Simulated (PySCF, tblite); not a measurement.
# C5H13Ge2N: geometry, infrared bands and NMR shifts

Aim: predict the infrared bands and NMR shifts of C5H13Ge2N (`CC#[C][GeH2][C@@H](C)[NH][GeH3]`).

The runs use tblite 0.8.0 and PySCF 2.14.0, with density-fitted response routines of our own; the level of theory stands in each step. All values are computed, except where a source is named. Atoms are numbered from 0 throughout.

### Step 1. Starting geometry

21 atoms, charge 0, multiplicity 1; geometry from: force field or distance geometry start.

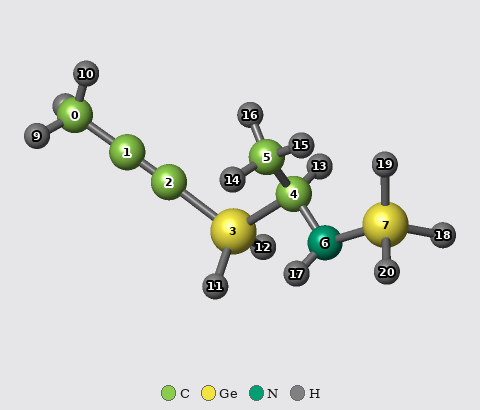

As it starts; carbon green, germanium yellow, nitrogen teal, hydrogen grey, atoms numbered.

### Step 2. Geometry optimisation with GFN2-xTB

Job settings and geometry (Å):

```
{"job": {"kind": "relax", "xc": "GFN2-xTB", "basis": "xTB"}, "charge": 0, "multiplicity": 1}
C      4.558600     0.098500     0.390900
C      3.187100    -0.260800    -0.073000
C      2.099400    -0.557800    -0.448500
Ge     0.378600    -0.977800    -1.090800
C     -1.022800    -0.451100     0.200100
C     -0.653800     0.828100     0.898100
N     -2.190000    -0.295500    -0.636800
Ge    -3.721900     0.208100     0.226400
H      5.215900    -0.773000     0.457200
H      4.989300     0.864600    -0.290200
H      4.413600     0.502000     1.406800
H      0.081400    -0.184900    -2.376600
H      0.198200    -2.498900    -1.321300
H     -1.100300    -1.263700     0.933000
H     -0.336200     1.633700     0.210100
H     -1.558300     1.208200     1.427300
H      0.110600     0.676500     1.693100
H     -1.963500     0.259600    -1.483100
H     -4.635400    -1.059900     0.326400
H     -3.556500     0.878900     1.588200
H     -4.503100     1.182300    -0.728200
```

The run is started by

```sh
> OMP_NUM_THREADS=1 python probes_run.py task.json out
```

One launch serves the whole session: the jobs run in the order shown.

What it wrote:

```text
step      E/eV     max force
  0    -653.23045    3.319
  1    -653.27376    5.202
  2    -653.47277    0.694
  3    -653.51986    0.711
  4    -653.56114    0.665
  5    -653.58299    0.293
  6    -653.60257    0.280
  7    -653.61525    0.323
  8    -653.63114    0.390
  9    -653.64418    0.391
 10    -653.65385    0.251
 11    -653.66040    0.171
 12    -653.66580    0.184
 13    -653.67111    0.225
 14    -653.67621    0.206
 15    -653.68096    0.210
 16    -653.68576    0.165
 17    -653.69074    0.182
 18    -653.69555    0.163
 19    -653.69972    0.191
 20    -653.70339    0.159
 21    -653.70708    0.172
 22    -653.71069    0.138
 23    -653.71384    0.153
 24    -653.71655    0.140
 25    -653.71898    0.124
 26    -653.72128    0.125
 27    -653.72365    0.108
 28    -653.72623    0.125
 29    -653.72890    0.145
 30    -653.73129    0.167
 31    -653.73319    0.124
 32    -653.73487    0.124
 33    -653.73679    0.114
 34    -653.73903    0.119
 35    -653.74126    0.115
 36    -653.74322    0.101
 37    -653.74520    0.115
 38    -653.74771    0.118
 39    -653.75080    0.136
 40    -653.75372    0.135
 41    -653.75581    0.134
 42    -653.75740    0.101
 43    -653.75886    0.125
 44    -653.76017    0.099
 45    -653.76132    0.104
 46    -653.76253    0.100
 47    -653.76411    0.075
 48    -653.76503    0.065
 49    -653.76580    0.062
 50    -653.76640    0.062
 51    -653.76721    0.070
 52    -653.76823    0.083
 53    -653.76925    0.079
 54    -653.76990    0.047
 55    -653.77023    0.035
 56    -653.77050    0.038
 57    -653.77084    0.049
 58    -653.77121    0.051
 59    -653.77157    0.039
 60    -653.77186    0.035
 61    -653.77215    0.039
 62    -653.77246    0.047
 63    -653.77280    0.042
 64    -653.77311    0.039
 65    -653.77336    0.032
 66    -653.77358    0.032
 67    -653.77381    0.038
 68    -653.77409    0.037
 69    -653.77442    0.045
 70    -653.77475    0.048
 71    -653.77508    0.042
 72    -653.77546    0.046
 73    -653.77592    0.061
 74    -653.77642    0.043
 75    -653.77679    0.040
 76    -653.77708    0.033
 77    -653.77740    0.057
 78    -653.77783    0.069
 79    -653.77828    0.059
 80    -653.77859    0.029
 81    -653.77875    0.024
 82    -653.77884    0.022
 83    -653.77896    0.023
 84    -653.77914    0.031
 85    -653.77937    0.029
 86    -653.77959    0.028
 87    -653.77980    0.031
 88    -653.78004    0.040
 89    -653.78039    0.054
 90    -653.78089    0.054
 91    -653.78142    0.045
 92    -653.78186    0.042
 93    -653.78222    0.042
 94    -653.78260    0.049
 95    -653.78299    0.047
 96    -653.78351    0.047
 97    -653.78402    0.046
 98    -653.78437    0.045
 99    -653.78472    0.048
100    -653.78531    0.061
101    -653.78604    0.064
102    -653.78678    0.064
103    -653.78735    0.048
104    -653.78775    0.048
105    -653.78803    0.066
106    -653.78847    0.070
107    -653.78905    0.086
108    -653.78944    0.232
109    -653.78990    0.050
110    -653.79014    0.051
111    -653.79030    0.054
112    -653.79043    0.036
113    -653.79060    0.035
114    -653.79080    0.052
115    -653.79101    0.053
116    -653.79115    0.034
117    -653.79126    0.025
118    -653.79137    0.032
119    -653.79151    0.040
120    -653.79167    0.044
121    -653.79181    0.030
122    -653.79193    0.028
123    -653.79202    0.030
124    -653.79211    0.034
125    -653.79220    0.025
126    -653.79229    0.022
127    -653.79237    0.027
128    -653.79251    0.037
129    -653.79271    0.050
130    -653.79295    0.041
131    -653.79317    0.034
132    -653.79335    0.034
133    -653.79353    0.047
134    -653.79377    0.060
135    -653.79402    0.049
136    -653.79422    0.029
137    -653.79435    0.027
138    -653.79446    0.028
139    -653.79457    0.029
140    -653.79472    0.028
141    -653.79482    0.018
142    -653.79487    0.016
143    -653.79490    0.013
144    -653.79494    0.015
145    -653.79501    0.019
146    -653.79508    0.017
147    -653.79515    0.017
148    -653.79521    0.021
149    -653.79530    0.031
150    -653.79543    0.038
151    -653.79561    0.035
152    -653.79582    0.036
153    -653.79604    0.036
154    -653.79627    0.041
155    -653.79657    0.052
156    -653.79696    0.057
157    -653.79747    0.079
158    -653.79808    0.070
159    -653.79889    0.050
160    -653.79924    0.053
161    -653.79976    0.054
162    -653.80017    0.057
163    -653.80067    0.057
164    -653.80116    0.060
165    -653.80167    0.055
166    -653.80220    0.061
167    -653.80287    0.067
168    -653.80365    0.070
169    -653.80432    0.055
170    -653.80471    0.079
171    -653.80498    0.046
172    -653.80525    0.036
173    -653.80547    0.036
174    -653.80572    0.044
175    -653.80589    0.035
176    -653.80601    0.023
177    -653.80611    0.022
178    -653.80620    0.020
179    -653.80628    0.017
180    -653.80634    0.016
181    -653.80638    0.021
182    -653.80642    0.016
183    -653.80644    0.009
```

Relaxation path: (not every step is listed)

| step | energy from step 0 (eV) | largest force (eV/Å) |
| --- | --- | --- |
| 0 | 0.0000 | 3.3193 |
| 1 | -0.0433 | 5.2019 |
| 2 | -0.2423 | 0.6938 |
| 3 | -0.2894 | 0.7107 |
| 4 | -0.3307 | 0.6651 |
| 5 | -0.3525 | 0.2927 |
| 6 | -0.3721 | 0.2801 |
| 7 | -0.3848 | 0.3226 |
| 8 | -0.4007 | 0.3900 |
| 25 | -0.4885 | 0.1239 |
| 42 | -0.5269 | 0.1005 |
| 59 | -0.5411 | 0.0391 |
| 76 | -0.5466 | 0.0334 |
| 93 | -0.5518 | 0.0423 |
| 110 | -0.5597 | 0.0511 |
| 127 | -0.5619 | 0.0271 |
| 144 | -0.5645 | 0.0149 |
| 161 | -0.5693 | 0.0536 |
| 178 | -0.5757 | 0.0203 |
| 179 | -0.5758 | 0.0173 |
| 180 | -0.5759 | 0.0156 |
| 181 | -0.5759 | 0.0215 |
| 182 | -0.5760 | 0.0155 |
| 183 | -0.5760 | 0.0091 |

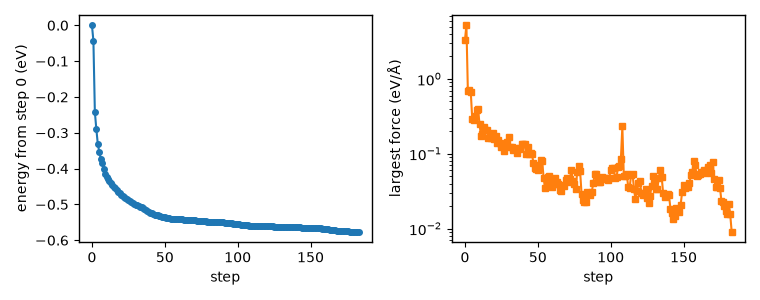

Energy and largest force along the relaxation.

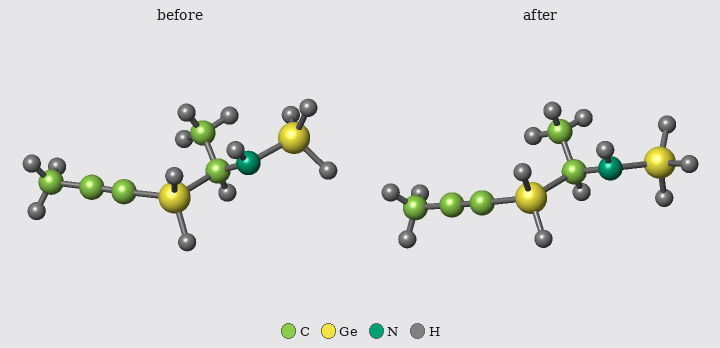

Before and after, at one scale.

Distances of close pairs at the start and the end, largest changes first:

| bond | before (Å) | after (Å) | change (Å) |
| --- | --- | --- | --- |
| Ge7–H20 | 1.572 | 1.493 | -0.079 |
| Ge7–H18 | 1.566 | 1.494 | -0.072 |
| Ge3–H12 | 1.549 | 1.502 | -0.047 |
| C0–C1 | 1.492 | 1.447 | -0.045 |
| Ge3–H11 | 1.540 | 1.508 | -0.031 |
| N6–H17 | 1.037 | 1.013 | -0.024 |
| C5–H16 | 1.113 | 1.089 | -0.024 |
| Ge3–C4 | 1.977 | 2.000 | +0.023 |

The end geometry stands in the next job.

### Step 3. Vibrational analysis with GFN2-xTB

Job settings and geometry (Å):

```
{"job": {"kind": "ir", "xc": "GFN2-xTB", "basis": "xTB"}, "charge": 0, "multiplicity": 1}
C      4.534815    -0.383245     0.602209
C      3.228541    -0.451263    -0.015416
C      2.147391    -0.514061    -0.546918
Ge     0.402996    -0.567708    -1.288262
C     -0.980683    -0.053848     0.061661
C     -0.660432     1.295085     0.692572
N     -2.282638    -0.092873    -0.581263
Ge    -3.802384    -0.252801     0.392511
H      4.990420    -1.372984     0.621986
H      5.177704     0.291881     0.037967
H      4.444452    -0.015229     1.624167
H      0.368795     0.403193    -2.441912
H      0.159679    -1.938470    -1.851729
H     -0.992783    -0.815320     0.848944
H     -0.643026     2.074948    -0.069078
H     -1.416900     1.556512     1.435527
H      0.314352     1.262667     1.177309
H     -2.326673     0.591495    -1.326672
H     -3.626102    -1.492499     1.207351
H     -4.139337     0.884405     1.329439
H     -4.907107    -0.392939    -0.601459
```

What it wrote:

```text
mode    cm-1     km/mol
  1      19.8      0.21
  2      27.2      0.01
  3      36.2      0.11
  4      58.9      0.64
  5     114.6      0.20
  6     140.9      3.23
  7     148.4      0.76
  8     151.8      1.15
  9     203.4      9.16
 10     212.7      3.61
 11     256.2     10.18
 12     311.0      0.61
 13     321.4      5.69
 14     364.7     12.72
 15     417.9     40.09
 16     443.6     72.85
 17     511.6     38.07
 18     540.4    138.41
 19     547.2     86.85
 20     601.5     68.76
 21     629.2     32.17
 22     666.0    399.97
 23     717.7    219.30
 24     774.9    242.05
 25     820.9    250.27
 26     830.0    146.89
 27     856.6    141.75
 28     942.1      9.07
 29    1005.6     11.61
 30    1016.3      5.55
 31    1017.3      5.16
 32    1064.6      0.72
 33    1071.9     13.05
 34    1117.7     97.29
 35    1179.7     29.62
 36    1261.9      8.30
 37    1354.5     49.72
 38    1382.4      2.59
 39    1400.8      5.57
 40    1449.6      6.81
 41    1450.2      6.87
 42    1483.3      2.96
 43    1490.9      1.28
 44    1891.8    318.14
 45    1931.0    319.77
 46    2000.0    391.82
 47    2024.1    428.47
 48    2082.0    473.79
 49    2301.8    156.68
 50    2902.5     53.37
 51    2969.5     68.92
 52    2995.9     35.13
 53    3002.6     17.71
 54    3005.1     18.10
 55    3008.7     30.06
 56    3010.7     22.89
 57    3368.8      5.82
```

The strongest bands and the atoms that carry them (share of the mass-weighted mode):

| cm⁻¹ | km/mol | atoms |
| --- | --- | --- |
| 666 | 400.0 | H11 42 %, H12 39 % |
| 775 | 242.1 | H18 44 %, H20 33 %, H19 11 % |
| 821 | 250.3 | H20 45 %, H18 28 %, H19 23 % |
| 1892 | 318.1 | H19 93 % |
| 1931 | 319.8 | H11 79 %, H12 20 % |
| 2000 | 391.8 | H12 78 %, H11 19 % |
| 2024 | 428.5 | H18 52 %, H20 40 % |
| 2082 | 473.8 | H20 55 %, H18 43 % |

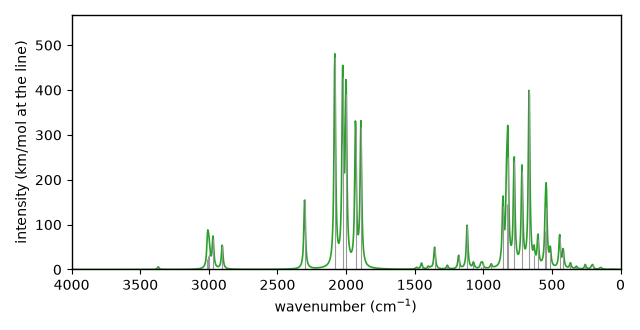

The infrared spectrum from these modes, unscaled. Lines are broadened to a width of 14 cm⁻¹ (Lorentzian).

### Step 4. NMR shieldings: PBE0/pcSseg-1

The job, as its differences from that of step 3:

```diff
@@ -1,2 +1,2 @@
-{"job": {"kind": "ir", "xc": "GFN2-xTB", "basis": "xTB"}, "charge": 0, "multiplicity": 1}
+{"job": {"kind": "nmr", "xc": "PBE0", "basis": "pcSseg-1"}, "charge": 0, "multiplicity": 1}
 C      4.534815    -0.383245     0.602209
```

With the program's defaults for keys left out, this is: GIAO PBE0/pcSseg-1 NMR shielding, non-relativistic, gas phase.

What it wrote:

```text
coarse grid: 77992 points
cycle   1  E = -4405.5997606859  dE = -5.940e-01  |g| = 1.283e+00  |ddm| = 4.640e+00
cycle   2  E = -4405.5365456054  dE =  6.322e-02  |g| = 1.334e+00  |ddm| = 1.675e+00
cycle   3  E = -4405.7322889575  dE = -1.957e-01  |g| = 1.868e-01  |ddm| = 1.046e+00
cycle   4  E = -4405.7373050037  dE = -5.016e-03  |g| = 1.030e-01  |ddm| = 2.150e-01
cycle   5  E = -4405.7395219408  dE = -2.217e-03  |g| = 2.678e-02  |ddm| = 9.121e-02
cycle   6  E = -4405.7396864336  dE = -1.645e-04  |g| = 7.014e-03  |ddm| = 2.334e-02
cycle   7  E = -4405.7396975773  dE = -1.114e-05  |g| = 1.278e-03  |ddm| = 7.130e-03
cycle   8  E = -4405.7396979078  dE = -3.304e-07  |g| = 3.842e-04  |ddm| = 1.355e-03
final grid: 162944 points
cycle   9  E = -4405.7396976251  dE = -5.586e-08  |g| = 4.804e-04  |ddm| = 2.457e-03
cycle  10  E = -4405.7396975676  dE =  5.753e-08  |g| = 7.015e-04  |ddm| = 7.736e-04
cycle  11  E = -4405.7396976653  dE = -9.773e-08  |g| = 1.580e-04  |ddm| = 5.206e-04
cycle  12  E = -4405.7396976712  dE = -5.937e-09  |g| = 1.508e-05  |ddm| = 1.130e-04
cycle  13  E = -4405.7396976713  dE = -3.911e-11  |g| = 6.775e-06  |ddm| = 1.885e-05
converged SCF energy = -4405.7396976713

GIAO shielding tensors (ppm)
atom      isotropic    diamagn.    paramagn.     s11        s22        s33       span
  0 C      180.933     251.867     -70.934    172.454    172.521    197.823     25.369
  1 C       73.917     274.591    -200.674    -23.608    -21.863    267.223    290.831
  2 C      104.653     269.559    -164.906     16.070     23.798    274.091    258.022
  3 Ge    1519.530    2756.424   -1236.893   1456.021   1477.490   1625.081    169.061
  4 C      137.379     250.122    -112.743    112.343    130.807    168.986     56.643
  5 C      161.464     250.897     -89.432    144.951    156.673    182.769     37.818
  6 N      235.116     324.371     -89.255    197.520    227.695    280.133     82.612
  7 Ge    1480.172    2754.826   -1274.654   1356.219   1415.254   1669.044    312.825
  8 H       29.680      26.127       3.553     24.484     27.842     36.714     12.229
  9 H       29.674      26.388       3.287     24.466     27.925     36.633     12.167
 10 H       29.708      31.364      -1.656     24.354     28.543     36.226     11.871
 11 H       27.877      30.435      -2.558     21.266     23.955     38.409     17.143
 12 H       27.535      29.657      -2.122     20.535     23.136     38.934     18.399
 13 H       28.935      35.443      -6.508     25.228     30.099     31.479      6.251
 14 H       30.774      33.175      -2.402     27.522     29.276     35.522      8.000
 15 H       29.881      32.640      -2.759     24.782     29.355     35.507     10.724
 16 H       29.993      33.979      -3.986     24.287     29.347     36.344     12.056
 17 H       32.314      34.389      -2.075     22.049     33.973     40.921     18.872
 18 H       27.632      29.176      -1.544     20.675     23.745     38.476     17.801
 19 H       26.809      28.330      -1.520     19.217     22.875     38.337     19.120
 20 H       27.546      27.862      -0.317     20.492     22.722     39.423     18.930
```

It took 80 s on 1 thread of Arm Neoverse V2, shared host; peak memory 1.2 GiB.

The references, computed at this level on geometries of the same kind, shield at (ppm): 1H TMS 31.72, 13C TMS 186.9, 15N NH3 267.7, 73Ge GeMe4 1331. Their shielding less the atom's gives the shift. The references are single molecules in the gas phase, so shifts against H2O, NH3, PH3, H3PO4 or CFCl3 are not on the usual liquid scales and can be off by tens of ppm. Atoms listed in one row are averaged.

| atoms | environment | σ (ppm) | δ (ppm) |
| --- | --- | --- | --- |
| C1 | alkyne carbon | 73.9 | 113.0 |
| C2 | alkyne carbon | 104.7 | 82.3 |
| C4 | sp3 CH bonded to Ge and N | 137.4 | 49.5 |
| C5 | methyl carbon | 161.5 | 25.5 |
| C0 | propargylic methyl carbon | 180.9 | 6.0 |
| H18, H19, H20 | hydrogen on a germanium bonded to N | 27.33 | 4.39 |
| H12 | hydrogen on a germanium bonded to 2 C | 27.54 | 4.18 |
| H11 | hydrogen on a germanium bonded to 2 C | 27.88 | 3.84 |
| H13 | hydrogen on an sp3 CH bonded to Ge and N | 28.94 | 2.78 |
| H8, H9, H10 | hydrogen on a propargylic methyl carbon | 29.69 | 2.03 |
| H14, H15, H16 | hydrogen on a methyl carbon | 30.22 | 1.50 |
| H17 | hydrogen on a nitrogen bonded to C, Ge | 32.31 | -0.60 |
| Ge7 | germanium bonded to N, 3 H | 1480 | -149 |
| Ge3 | germanium bonded to 2 C, 2 H | 1520 | -189 |
| N6 | nitrogen bonded to C, Ge, H | 235.1 | 32.6 |

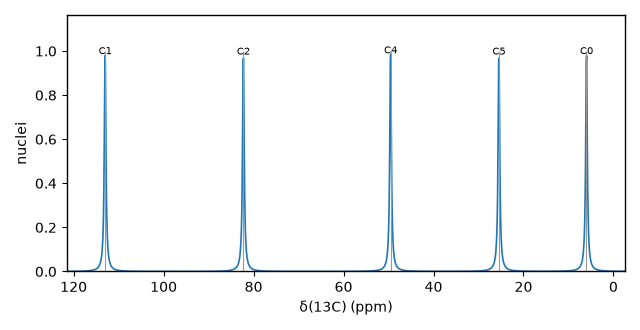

13C lines at the computed shifts, without couplings. Lines are broadened to a width of 0.43 ppm (Lorentzian).

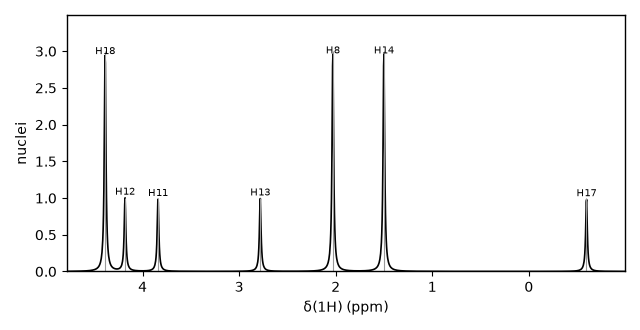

1H lines at the computed shifts, without couplings. Lines are broadened to a width of 0.02 ppm (Lorentzian).

Charges from the same density, by scheme (e):

| atoms | Mulliken | IAO | Hirshfeld | ESP fit |
| --- | --- | --- | --- | --- |
| C0 | -0.16 | -0.44 | -0.10 | -0.56 |
| C1 | -0.27 | -0.01 | -0.04 | 0.20 |
| C2 | -0.37 | -0.36 | -0.19 | -0.39 |
| Ge3 | 0.58 | 0.64 | 0.34 | 0.21 |
| C4 | -0.35 | -0.21 | -0.05 | 0.18 |
| C5 | -0.20 | -0.43 | -0.13 | -0.48 |
| N6 | -0.70 | -0.63 | -0.25 | -0.78 |
| Ge7 | 0.43 | 0.61 | 0.35 | 0.44 |

Mulliken charges:

C0 -0.16; C1 -0.27; C2 -0.37; Ge3 0.58; C4 -0.35; C5 -0.20; N6 -0.70; Ge7 0.43; H8 0.15; H9 0.15; H10 0.15; H11 -0.02; H12 0.00; H13 0.14; H14 0.10; H15 0.12; H16 0.13; H17 0.19; H18 -0.03; H19 -0.04; H20 -0.02

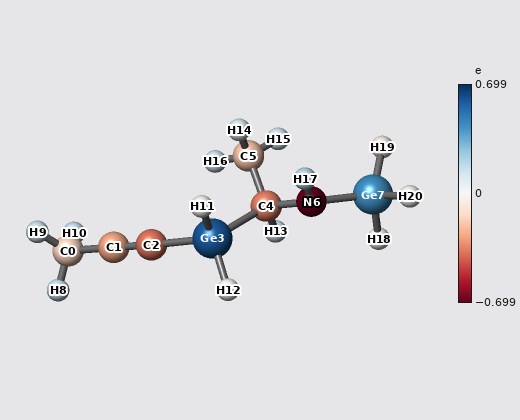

Mulliken charges, as colours on the atoms.

Mayer bond orders: C0–C1 1.16, C1–C2 2.75, C2–Ge3 0.84, Ge3–C4 0.88, C4–C5 1.00, C4–N6 0.90, N6–Ge7 0.91.

The fields below are evaluated on a grid from the run's orbitals.

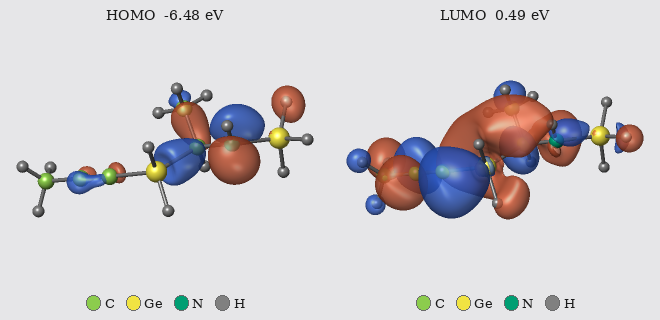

Frontier orbitals at PBE0/pcSseg-1; each surface holds 70 % of the orbital's density, blue and red mark the sign.

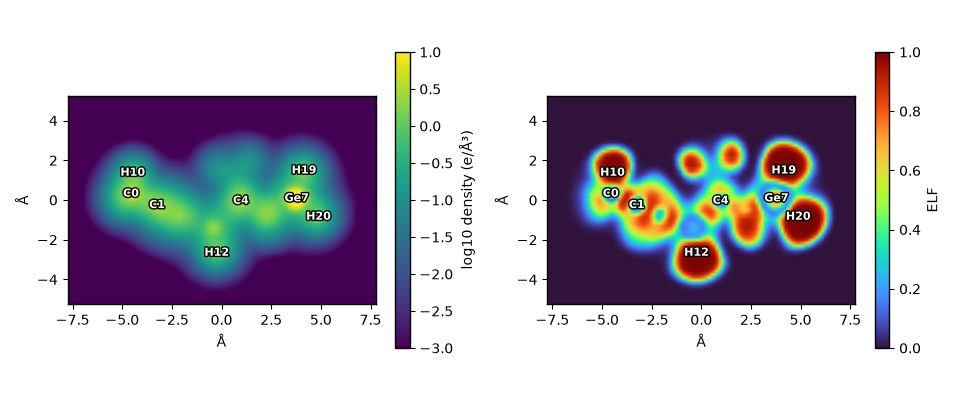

Density (left) and ELF (right) in a plane through or near 8 of the atoms.

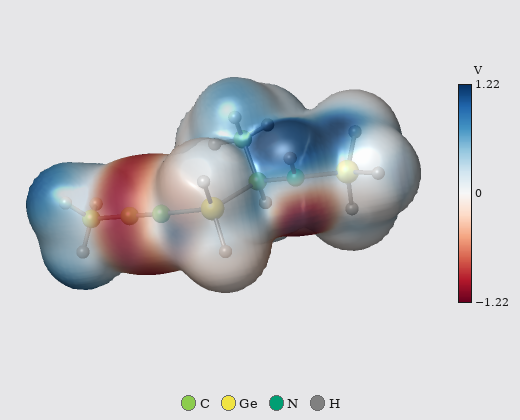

Electrostatic potential on the surface of density 0.002 e/bohr³; red is low, blue high. It runs from -1.05 V near N6 to 1.22 V near H17.

### Step 5. Outcome

```
                                                              quantity                                          value
                             strongest single infrared mode (GFN2-xTB)                          2082 cm⁻¹, 474 km/mol
                                          zero-point energy (GFN2-xTB)                                  95.7 kcal/mol
                                13C shifts against TMS (PBE0/pcSseg-1)               113.0, 82.3, 49.5, 25.5, 6.0 ppm
1H shifts against TMS (PBE0/pcSseg-1, means over atoms taken as alike)  4.39, 4.18, 3.84, 2.78, 2.03, 1.50, -0.60 ppm
                             73Ge shifts against GeMe4 (PBE0/pcSseg-1)                                 -149, -189 ppm
                                15N shifts against NH3 (PBE0/pcSseg-1)                                       32.6 ppm
                                 surface potential, least and greatest                             -1.05 V and 1.22 V
```

**Reading.** Relaxing lowered the energy by 0.576 eV in 183 steps; the close pair that moved most is Ge7–H20, from 1.572 to 1.493 Å. All 57 modes are real, so the xTB geometry is a minimum. The strongest single mode, at 2082 cm⁻¹, moves mainly H20 and H18. GFN2-xTB is a fitted tight-binding method: band positions and strengths are rough. Its intensities can rank the bands wrongly. At PBE0/pcSseg-1: The widest tensor belongs to Ge7: span 313 ppm, with a paramagnetic part of -1275 ppm. Spin-orbit coupling is left out, which matters for shieldings and couplings at and beside the heavy atoms.
